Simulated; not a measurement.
Molecular dynamics of C2H11NSi2 (part 1 of 5)

The run: molecular dynamics of C2H11NSi2. Method and program: RKS PBE0-D4/STO-3G.

It belongs to a series of runs on one base structure; here: dynamics from the start. Figures and captions count atoms from 1; the log counts them from 0 in places.

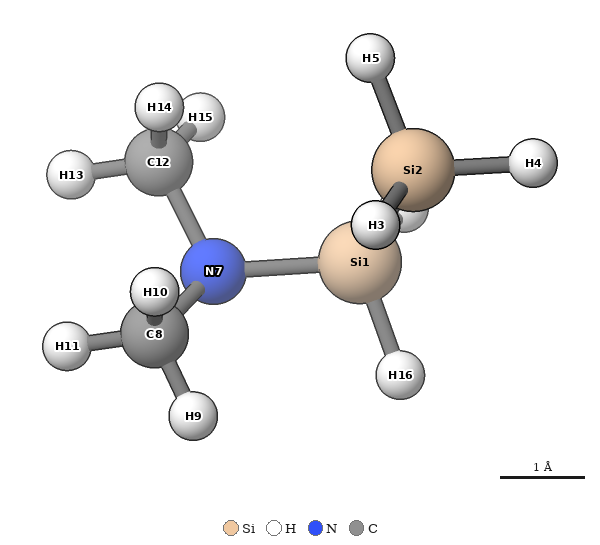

Fig. 1: The starting structure (ball-and-stick view, seen at a tilt; atoms are numbered from 1 in the order of the input).

### Results in brief

- outcome: finished
- mean temperature over the second half: 587 K
- trajectory: 100 steps, 50 fs
- ensemble: nve
- temperature in the input: 1000.0 K
- time step: 0.5 fs
- potential energy (last step): −19260.4960 eV
- mean-field energy (last step): −19260.1738 eV
- largest force (length of the vector) (last step): 3.317 eV/Å
- hardware: 1 thread of Arm Neoverse N1, 24 GiB of memory available, shared host
- wall time: 9.8 min
- peak memory: 0.12 GiB

### Remarks

So short a trajectory is not equilibrated.

### Input
```yaml
crystal:
  periodic: [false, false, false]
  atoms:
    - { symbol: Si, position_ang: [0.088205, -0.003176, -0.048666] }
    - { symbol: Si, position_ang: [-0.158776, 0.234979, 2.182054] }
    - { symbol: H, position_ang: [-1.544037, 0.143558, 2.57901] }
    - { symbol: H, position_ang: [0.566648, -0.799184, 2.882427] }
    - { symbol: H, position_ang: [0.343724, 1.508837, 2.640208] }
    - { symbol: H, position_ang: [1.490467, 0.022398, -0.397936] }
    - { symbol: "N", position_ang: [-0.69157, 1.255243, -1.044338] }
    - { symbol: C, position_ang: [-2.172567, 1.298959, -0.897596] }
    - { symbol: H, position_ang: [-2.589135, 0.298282, -1.091173] }
    - { symbol: H, position_ang: [-2.520925, 1.627381, 0.103639] }
    - { symbol: H, position_ang: [-2.596228, 1.996993, -1.638365] }
    - { symbol: C, position_ang: [-0.129801, 2.617569, -0.831713] }
    - { symbol: H, position_ang: [-0.55933, 3.312914, -1.571668] }
    - { symbol: H, position_ang: [-0.329639, 3.040326, 0.174771] }
    - { symbol: H, position_ang: [0.961099, 2.590424, -0.978653] }
    - { symbol: H, position_ang: [-0.479334, -1.261702, -0.476601] }
basis:
  gaussian: { orbitals: STO-3G }
hamiltonian:
  xc: pbe0
  dispersion: d4
md:
  timestep: 0.5
  n_steps: 100
  ensemble: nve
  temperature: 1000.0
  initial_velocities: maxwell_boltzmann
  seed: 827393
```

Launch command:
```bash
dft run input.yaml --threads 1 --pin off --max-ram 2048MiB --backend cpu --events-out ev --progress --plain --runs-dir out
```

### Output
```
Engine: dft, aarch64-unknown-linux-gnu
Functional definition: PBE0
  parameter a = 0.25
  parameter kappa = 0.804
  parameter beta = 0.06672455060314922
  exchange = (1 - a)*pbe_x(kappa = kappa, mu = beta*pi^2/3) + a*exact_x
  correlation = pbe_c(beta = beta)
618 factors; integrals over basis functions are off by at most 1.5e-5 eV
mean field evaluation 1: about -19259.3125 eV, gradient 2.1e1 eV
mean field evaluation 2: about -19259.5483 eV, gradient 2.1e1 eV
mean field evaluation 4: about -19260.8336 eV, gradient 3.6e-1 eV
mean field evaluation 8: about -19260.7813 eV, gradient 2.1e-2 eV
mean field -19260.78131948 eV, -707.8206580646 hartree, gradient 8.3e-6 eV, S^2 0.000000; 0 other end points of the search recorded, 0 dependent functions left out
the calculation of the forces begins
reference -19260.78133965 eV, -707.8206588056 hartree; 29, 29 occupied and 15, 15 virtual orbitals, 618 factors
md step     0: t =     0.00 fs  T =  1000.0 K  F+E_penalty+E_count = -19261.10858656 eV  E_kin = 1.809640 eV  conserved = -19259.29894657 eV  (22 SCF iters)
these checks for a lower state are left out or cut short: starts, cluster_reference, orbital_swaps, neighbouring_geometries, increment
618 factors; integrals over basis functions are off by at most 1.7e-5 eV
mean field evaluation 16: about -19260.7917 eV, gradient 5.6e-3 eV
mean field -19260.73732902 eV, -707.8190414447 hartree, gradient 1.6e-5 eV, S^2 0.000000; 0 other end points of the search recorded, 0 dependent functions left out
the calculation of the forces begins
reference -19260.73734914 eV, -707.8190421843 hartree; 29, 29 occupied and 15, 15 virtual orbitals, 618 factors
md step     1: t =     0.50 fs  T =   976.1 K  F+E_penalty+E_count = -19261.06431020 eV  E_kin = 1.766316 eV  conserved = -19259.29799448 eV  (25 SCF iters, 3 dispersion substeps)
[... from here on the SCF iterations and repeated set-up lines of each step are left out, up to the last step ...]
md step     2: t =     1.00 fs  T =   910.8 K  F+E_penalty+E_count = -19260.94411195 eV  E_kin = 1.648202 eV  conserved = -19259.29590962 eV  (25 SCF iters, 3 dispersion substeps)
md step     3: t =     1.50 fs  T =   821.5 K  F+E_penalty+E_count = -19260.78005544 eV  E_kin = 1.486643 eV  conserved = -19259.29341225 eV  (25 SCF iters, 3 dispersion substeps)
md step     4: t =     2.00 fs  T =   729.3 K  F+E_penalty+E_count = -19260.61105741 eV  E_kin = 1.319827 eV  conserved = -19259.29123016 eV  (24 SCF iters, 3 dispersion substeps)
md step     5: t =     2.50 fs  T =   652.9 K  F+E_penalty+E_count = -19260.47138258 eV  E_kin = 1.181465 eV  conserved = -19259.28991712 eV  (24 SCF iters, 3 dispersion substeps)
md step     6: t =     3.00 fs  T =   603.5 K  F+E_penalty+E_count = -19260.38182630 eV  E_kin = 1.092101 eV  conserved = -19259.28972488 eV  (25 SCF iters, 3 dispersion substeps)
md step     7: t =     3.50 fs  T =   583.0 K  F+E_penalty+E_count = -19260.34564624 eV  E_kin = 1.055081 eV  conserved = -19259.29056510 eV  (25 SCF iters, 3 dispersion substeps)
md step     8: t =     4.00 fs  T =   584.5 K  F+E_penalty+E_count = -19260.34985629 eV  E_kin = 1.057779 eV  conserved = -19259.29207766 eV  (26 SCF iters, 3 dispersion substeps)
md step     9: t =     4.50 fs  T =   595.2 K  F+E_penalty+E_count = -19260.37088049 eV  E_kin = 1.077124 eV  conserved = -19259.29375627 eV  (26 SCF iters, 3 dispersion substeps)
md step    10: t =     5.00 fs  T =   601.0 K  F+E_penalty+E_count = -19260.38268415 eV  E_kin = 1.087636 eV  conserved = -19259.29504806 eV  (26 SCF iters, 3 dispersion substeps)
md step    11: t =     5.50 fs  T =   591.4 K  F+E_penalty+E_count = -19260.36562804 eV  E_kin = 1.070177 eV  conserved = -19259.29545132 eV  (26 SCF iters, 3 dispersion substeps)
md step    12: t =     6.00 fs  T =   563.5 K  F+E_penalty+E_count = -19260.31431329 eV  E_kin = 1.019642 eV  conserved = -19259.29467087 eV  (26 SCF iters, 3 dispersion substeps)
md step    13: t =     6.50 fs  T =   524.3 K  F+E_penalty+E_count = -19260.24174197 eV  E_kin = 0.948856 eV  conserved = -19259.29288557 eV  (26 SCF iters, 3 dispersion substeps)
md step    14: t =     7.00 fs  T =   489.1 K  F+E_penalty+E_count = -19260.17593839 eV  E_kin = 0.885030 eV  conserved = -19259.29090871 eV  (26 SCF iters, 3 dispersion substeps)
md step    15: t =     7.50 fs  T =   473.7 K  F+E_penalty+E_count = -19260.14720276 eV  E_kin = 0.857311 eV  conserved = -19259.28989180 eV  (26 SCF iters, 3 dispersion substeps)
md step    16: t =     8.00 fs  T =   486.6 K  F+E_penalty+E_count = -19260.17099465 eV  E_kin = 0.880489 eV  conserved = -19259.29050575 eV  (26 SCF iters, 3 dispersion substeps)
md step    17: t =     8.50 fs  T =   522.5 K  F+E_penalty+E_count = -19260.23796125 eV  E_kin = 0.945536 eV  conserved = -19259.29242499 eV  (22 SCF iters, 3 dispersion substeps)
md step    18: t =     9.00 fs  T =   566.0 K  F+E_penalty+E_count = -19260.31884383 eV  E_kin = 1.024264 eV  conserved = -19259.29457999 eV  (26 SCF iters, 3 dispersion substeps)
md step    19: t =     9.50 fs  T =   599.2 K  F+E_penalty+E_count = -19260.38027184 eV  E_kin = 1.084286 eV  conserved = -19259.29598568 eV  (26 SCF iters, 3 dispersion substeps)
md step    20: t =    10.00 fs  T =   609.8 K  F+E_penalty+E_count = -19260.39977585 eV  E_kin = 1.103522 eV  conserved = -19259.29625403 eV  (26 SCF iters, 3 dispersion substeps)
md step    21: t =    10.50 fs  T =   594.9 K  F+E_penalty+E_count = -19260.37220771 eV  E_kin = 1.076643 eV  conserved = -19259.29556435 eV  (26 SCF iters, 3 dispersion substeps)
md step    22: t =    11.00 fs  T =   559.8 K  F+E_penalty+E_count = -19260.30748793 eV  E_kin = 1.013106 eV  conserved = -19259.29438168 eV  (26 SCF iters, 3 dispersion substeps)
md step    23: t =    11.50 fs  T =   514.2 K  F+E_penalty+E_count = -19260.22365667 eV  E_kin = 0.930460 eV  conserved = -19259.29319672 eV  (26 SCF iters, 3 dispersion substeps)
md step    24: t =    12.00 fs  T =   468.0 K  F+E_penalty+E_count = -19260.13926850 eV  E_kin = 0.846913 eV  conserved = -19259.29235537 eV  (26 SCF iters, 3 dispersion substeps)
md step    25: t =    12.50 fs  T =   428.7 K  F+E_penalty+E_count = -19260.06786914 eV  E_kin = 0.775882 eV  conserved = -19259.29198703 eV  (26 SCF iters, 3 dispersion substeps)
md step    26: t =    13.00 fs  T =   399.9 K  F+E_penalty+E_count = -19260.01575331 eV  E_kin = 0.723719 eV  conserved = -19259.29203448 eV  (26 SCF iters, 3 dispersion substeps)
md step    27: t =    13.50 fs  T =   381.4 K  F+E_penalty+E_count = -19259.98263482 eV  E_kin = 0.690278 eV  conserved = -19259.29235654 eV  (26 SCF iters, 3 dispersion substeps)
md step    28: t =    14.00 fs  T =   370.8 K  F+E_penalty+E_count = -19259.96377778 eV  E_kin = 0.670959 eV  conserved = -19259.29281882 eV  (26 SCF iters, 3 dispersion substeps)
md step    29: t =    14.50 fs  T =   364.1 K  F+E_penalty+E_count = -19259.95221297 eV  E_kin = 0.658912 eV  conserved = -19259.29330146 eV  (26 SCF iters, 3 dispersion substeps)
md step    30: t =    15.00 fs  T =   357.6 K  F+E_penalty+E_count = -19259.94080088 eV  E_kin = 0.647124 eV  conserved = -19259.29367664 eV  (26 SCF iters, 3 dispersion substeps)
md step    31: t =    15.50 fs  T =   348.7 K  F+E_penalty+E_count = -19259.92470523 eV  E_kin = 0.630973 eV  conserved = -19259.29373235 eV  (27 SCF iters, 3 dispersion substeps)
md step    32: t =    16.00 fs  T =   337.8 K  F+E_penalty+E_count = -19259.90458442 eV  E_kin = 0.611299 eV  conserved = -19259.29328579 eV  (27 SCF iters, 3 dispersion substeps)
md step    33: t =    16.50 fs  T =   329.4 K  F+E_penalty+E_count = -19259.88864439 eV  E_kin = 0.596174 eV  conserved = -19259.29246999 eV  (27 SCF iters, 3 dispersion substeps)
md step    34: t =    17.00 fs  T =   330.7 K  F+E_penalty+E_count = -19259.89016953 eV  E_kin = 0.598381 eV  conserved = -19259.29178813 eV  (23 SCF iters, 3 dispersion substeps)
md step    35: t =    17.50 fs  T =   346.9 K  F+E_penalty+E_count = -19259.91962789 eV  E_kin = 0.627766 eV  conserved = -19259.29186141 eV  (27 SCF iters, 3 dispersion substeps)
md step    36: t =    18.00 fs  T =   377.1 K  F+E_penalty+E_count = -19259.97541599 eV  E_kin = 0.682499 eV  conserved = -19259.29291716 eV  (27 SCF iters, 3 dispersion substeps)
md step    37: t =    18.50 fs  T =   412.4 K  F+E_penalty+E_count = -19260.04071384 eV  E_kin = 0.746214 eV  conserved = -19259.29449956 eV  (27 SCF iters, 3 dispersion substeps)
md step    38: t =    19.00 fs  T =   439.1 K  F+E_penalty+E_count = -19260.09041213 eV  E_kin = 0.794637 eV  conserved = -19259.29577470 eV  (27 SCF iters, 3 dispersion substeps)
md step    39: t =    19.50 fs  T =   446.3 K  F+E_penalty+E_count = -19260.10371490 eV  E_kin = 0.807592 eV  conserved = -19259.29612265 eV  (27 SCF iters, 3 dispersion substeps)
md step    40: t =    20.00 fs  T =   430.1 K  F+E_penalty+E_count = -19260.07382509 eV  E_kin = 0.778378 eV  conserved = -19259.29544747 eV  (27 SCF iters, 3 dispersion substeps)
md step    41: t =    20.50 fs  T =   395.5 K  F+E_penalty+E_count = -19260.00986652 eV  E_kin = 0.715785 eV  conserved = -19259.29408142 eV  (27 SCF iters, 3 dispersion substeps)
md step    42: t =    21.00 fs  T =   353.4 K  F+E_penalty+E_count = -19259.93209416 eV  E_kin = 0.639562 eV  conserved = -19259.29253171 eV  (27 SCF iters, 3 dispersion substeps)
md step    43: t =    21.50 fs  T =   316.6 K  F+E_penalty+E_count = -19259.86411801 eV  E_kin = 0.572854 eV  conserved = -19259.29126389 eV  (27 SCF iters, 3 dispersion substeps)
md step    44: t =    22.00 fs  T =   295.6 K  F+E_penalty+E_count = -19259.82554538 eV  E_kin = 0.534957 eV  conserved = -19259.29058792 eV  (27 SCF iters, 3 dispersion substeps)
md step    45: t =    22.50 fs  T =   296.4 K  F+E_penalty+E_count = -19259.82699831 eV  E_kin = 0.536393 eV  conserved = -19259.29060557 eV  (27 SCF iters, 3 dispersion substeps)
md step    46: t =    23.00 fs  T =   318.8 K  F+E_penalty+E_count = -19259.86821058 eV  E_kin = 0.576942 eV  conserved = -19259.29126840 eV  (27 SCF iters, 3 dispersion substeps)
md step    47: t =    23.50 fs  T =   357.2 K  F+E_penalty+E_count = -19259.93882613 eV  E_kin = 0.646436 eV  conserved = -19259.29239034 eV  (26 SCF iters, 3 dispersion substeps)
md step    48: t =    24.00 fs  T =   402.2 K  F+E_penalty+E_count = -19260.02144673 eV  E_kin = 0.727771 eV  conserved = -19259.29367567 eV  (26 SCF iters, 3 dispersion substeps)
md step    49: t =    24.50 fs  T =   443.0 K  F+E_penalty+E_count = -19260.09644963 eV  E_kin = 0.801702 eV  conserved = -19259.29474797 eV  (26 SCF iters, 3 dispersion substeps)
md step    50: t =    25.00 fs  T =   471.2 K  F+E_penalty+E_count = -19260.14799173 eV  E_kin = 0.852765 eV  conserved = -19259.29522687 eV  (26 SCF iters, 3 dispersion substeps)
md step    51: t =    25.50 fs  T =   483.5 K  F+E_penalty+E_count = -19260.16982438 eV  E_kin = 0.874936 eV  conserved = -19259.29488798 eV  (26 SCF iters, 3 dispersion substeps)
md step    52: t =    26.00 fs  T =   483.3 K  F+E_penalty+E_count = -19260.16845223 eV  E_kin = 0.874619 eV  conserved = -19259.29383278 eV  (23 SCF iters, 3 dispersion substeps)
md step    53: t =    26.50 fs  T =   480.0 K  F+E_penalty+E_count = -19260.16121751 eV  E_kin = 0.868701 eV  conserved = -19259.29251660 eV  (26 SCF iters, 3 dispersion substeps)
md step    54: t =    27.00 fs  T =   484.9 K  F+E_penalty+E_count = -19260.16906280 eV  E_kin = 0.877493 eV  conserved = -19259.29156953 eV  (25 SCF iters, 3 dispersion substeps)
md step    55: t =    27.50 fs  T =   505.8 K  F+E_penalty+E_count = -19260.20680809 eV  E_kin = 0.915317 eV  conserved = -19259.29149077 eV  (26 SCF iters, 3 dispersion substeps)
md step    56: t =    28.00 fs  T =   543.3 K  F+E_penalty+E_count = -19260.27561640 eV  E_kin = 0.983253 eV  conserved = -19259.29236349 eV  (26 SCF iters, 3 dispersion substeps)
md step    57: t =    28.50 fs  T =   590.2 K  F+E_penalty+E_count = -19260.36182997 eV  E_kin = 1.068042 eV  conserved = -19259.29378768 eV  (26 SCF iters, 3 dispersion substeps)
md step    58: t =    29.00 fs  T =   634.3 K  F+E_penalty+E_count = -19260.44302178 eV  E_kin = 1.147884 eV  conserved = -19259.29513740 eV  (26 SCF iters, 3 dispersion substeps)
md step    59: t =    29.50 fs  T =   664.0 K  F+E_penalty+E_count = -19260.49749309 eV  E_kin = 1.201569 eV  conserved = -19259.29592401 eV  (26 SCF iters, 3 dispersion substeps)
md step    60: t =    30.00 fs  T =   671.9 K  F+E_penalty+E_count = -19260.51192102 eV  E_kin = 1.215955 eV  conserved = -19259.29596606 eV  (26 SCF iters, 3 dispersion substeps)
md step    61: t =    30.50 fs  T =   657.1 K  F+E_penalty+E_count = -19260.48446445 eV  E_kin = 1.189112 eV  conserved = -19259.29535229 eV  (26 SCF iters, 3 dispersion substeps)
md step    62: t =    31.00 fs  T =   624.1 K  F+E_penalty+E_count = -19260.42365409 eV  E_kin = 1.129322 eV  conserved = -19259.29433209 eV  (26 SCF iters, 3 dispersion substeps)
md step    63: t =    31.50 fs  T =   581.0 K  F+E_penalty+E_count = -19260.34464731 eV  E_kin = 1.051439 eV  conserved = -19259.29320816 eV  (26 SCF iters, 3 dispersion substeps)
md step    64: t =    32.00 fs  T =   537.3 K  F+E_penalty+E_count = -19260.26455525 eV  E_kin = 0.972311 eV  conserved = -19259.29224411 eV  (26 SCF iters, 3 dispersion substeps)
md step    65: t =    32.50 fs  T =   501.0 K  F+E_penalty+E_count = -19260.19828143 eV  E_kin = 0.906653 eV  conserved = -19259.29162844 eV  (26 SCF iters, 3 dispersion substeps)
md step    66: t =    33.00 fs  T =   477.6 K  F+E_penalty+E_count = -19260.15566034 eV  E_kin = 0.864258 eV  conserved = -19259.29140233 eV  (26 SCF iters, 3 dispersion substeps)
md step    67: t =    33.50 fs  T =   469.1 K  F+E_penalty+E_count = -19260.14048329 eV  E_kin = 0.848958 eV  conserved = -19259.29152572 eV  (25 SCF iters, 3 dispersion substeps)
md step    68: t =    34.00 fs  T =   474.9 K  F+E_penalty+E_count = -19260.15125014 eV  E_kin = 0.859400 eV  conserved = -19259.29185018 eV  (25 SCF iters, 3 dispersion substeps)
md step    69: t =    34.50 fs  T =   492.5 K  F+E_penalty+E_count = -19260.18344313 eV  E_kin = 0.891248 eV  conserved = -19259.29219486 eV  (26 SCF iters, 3 dispersion substeps)
md step    70: t =    35.00 fs  T =   519.2 K  F+E_penalty+E_count = -19260.23212307 eV  E_kin = 0.939626 eV  conserved = -19259.29249755 eV  (23 SCF iters, 3 dispersion substeps)
md step    71: t =    35.50 fs  T =   552.7 K  F+E_penalty+E_count = -19260.29298561 eV  E_kin = 1.000152 eV  conserved = -19259.29283319 eV  (26 SCF iters, 3 dispersion substeps)
md step    72: t =    36.00 fs  T =   590.1 K  F+E_penalty+E_count = -19260.36120145 eV  E_kin = 1.067864 eV  conserved = -19259.29333715 eV  (26 SCF iters, 3 dispersion substeps)
md step    73: t =    36.50 fs  T =   627.5 K  F+E_penalty+E_count = -19260.42950801 eV  E_kin = 1.135528 eV  conserved = -19259.29397953 eV  (26 SCF iters, 3 dispersion substeps)
md step    74: t =    37.00 fs  T =   659.8 K  F+E_penalty+E_count = -19260.48849206 eV  E_kin = 1.193916 eV  conserved = -19259.29457589 eV  (26 SCF iters, 3 dispersion substeps)
md step    75: t =    37.50 fs  T =   682.3 K  F+E_penalty+E_count = -19260.52950480 eV  E_kin = 1.234638 eV  conserved = -19259.29486658 eV  (26 SCF iters, 3 dispersion substeps)
md step    76: t =    38.00 fs  T =   692.7 K  F+E_penalty+E_count = -19260.54833426 eV  E_kin = 1.253612 eV  conserved = -19259.29472207 eV  (25 SCF iters, 3 dispersion substeps)
md step    77: t =    38.50 fs  T =   692.4 K  F+E_penalty+E_count = -19260.54713795 eV  E_kin = 1.252937 eV  conserved = -19259.29420143 eV  (25 SCF iters, 3 dispersion substeps)
md step    78: t =    39.00 fs  T =   685.2 K  F+E_penalty+E_count = -19260.53352690 eV  E_kin = 1.239964 eV  conserved = -19259.29356267 eV  (24 SCF iters, 3 dispersion substeps)
md step    79: t =    39.50 fs  T =   676.2 K  F+E_penalty+E_count = -19260.51673066 eV  E_kin = 1.223598 eV  conserved = -19259.29313299 eV  (24 SCF iters, 3 dispersion substeps)
md step    80: t =    40.00 fs  T =   668.5 K  F+E_penalty+E_count = -19260.50282991 eV  E_kin = 1.209749 eV  conserved = -19259.29308082 eV  (24 SCF iters, 3 dispersion substeps)
md step    81: t =    40.50 fs  T =   662.5 K  F+E_penalty+E_count = -19260.49226059 eV  E_kin = 1.198936 eV  conserved = -19259.29332423 eV  (24 SCF iters, 3 dispersion substeps)
md step    82: t =    41.00 fs  T =   656.1 K  F+E_penalty+E_count = -19260.48093096 eV  E_kin = 1.187287 eV  conserved = -19259.29364407 eV  (24 SCF iters, 3 dispersion substeps)
md step    83: t =    41.50 fs  T =   646.3 K  F+E_penalty+E_count = -19260.46345100 eV  E_kin = 1.169603 eV  conserved = -19259.29384839 eV  (25 SCF iters, 3 dispersion substeps)
md step    84: t =    42.00 fs  T =   631.2 K  F+E_penalty+E_count = -19260.43610714 eV  E_kin = 1.142253 eV  conserved = -19259.29385367 eV  (25 SCF iters, 3 dispersion substeps)
md step    85: t =    42.50 fs  T =   610.4 K  F+E_penalty+E_count = -19260.39828466 eV  E_kin = 1.104613 eV  conserved = -19259.29367205 eV  (25 SCF iters, 3 dispersion substeps)
md step    86: t =    43.00 fs  T =   585.3 K  F+E_penalty+E_count = -19260.35246124 eV  E_kin = 1.059115 eV  conserved = -19259.29334658 eV  (24 SCF iters, 3 dispersion substeps)
md step    87: t =    43.50 fs  T =   558.5 K  F+E_penalty+E_count = -19260.30365878 eV  E_kin = 1.010755 eV  conserved = -19259.29290340 eV  (23 SCF iters, 3 dispersion substeps)
md step    88: t =    44.00 fs  T =   534.2 K  F+E_penalty+E_count = -19260.25900996 eV  E_kin = 0.966641 eV  conserved = -19259.29236902 eV  (24 SCF iters, 3 dispersion substeps)
md step    89: t =    44.50 fs  T =   516.9 K  F+E_penalty+E_count = -19260.22716491 eV  E_kin = 0.935320 eV  conserved = -19259.29184468 eV  (23 SCF iters, 3 dispersion substeps)
md step    90: t =    45.00 fs  T =   511.1 K  F+E_penalty+E_count = -19260.21652229 eV  E_kin = 0.924976 eV  conserved = -19259.29154595 eV  (24 SCF iters, 3 dispersion substeps)
md step    91: t =    45.50 fs  T =   519.6 K  F+E_penalty+E_count = -19260.23189024 eV  E_kin = 0.940199 eV  conserved = -19259.29169080 eV  (24 SCF iters, 3 dispersion substeps)
md step    92: t =    46.00 fs  T =   541.0 K  F+E_penalty+E_count = -19260.27126769 eV  E_kin = 0.978970 eV  conserved = -19259.29229732 eV  (24 SCF iters, 3 dispersion substeps)
md step    93: t =    46.50 fs  T =   570.6 K  F+E_penalty+E_count = -19260.32562763 eV  E_kin = 1.032512 eV  conserved = -19259.29311545 eV  (25 SCF iters, 3 dispersion substeps)
md step    94: t =    47.00 fs  T =   601.7 K  F+E_penalty+E_count = -19260.38259916 eV  E_kin = 1.088795 eV  conserved = -19259.29380443 eV  (25 SCF iters, 3 dispersion substeps)
md step    95: t =    47.50 fs  T =   628.5 K  F+E_penalty+E_count = -19260.43156547 eV  E_kin = 1.137419 eV  conserved = -19259.29414612 eV  (25 SCF iters, 3 dispersion substeps)
md step    96: t =    48.00 fs  T =   648.2 K  F+E_penalty+E_count = -19260.46706028 eV  E_kin = 1.172943 eV  conserved = -19259.29411695 eV  (25 SCF iters, 3 dispersion substeps)
md step    97: t =    48.50 fs  T =   660.5 K  F+E_penalty+E_count = -19260.48919728 eV  E_kin = 1.195315 eV  conserved = -19259.29388196 eV  (24 SCF iters, 3 dispersion substeps)
md step    98: t =    49.00 fs  T =   667.2 K  F+E_penalty+E_count = -19260.50111617 eV  E_kin = 1.207367 eV  conserved = -19259.29374929 eV  (24 SCF iters, 3 dispersion substeps)
```
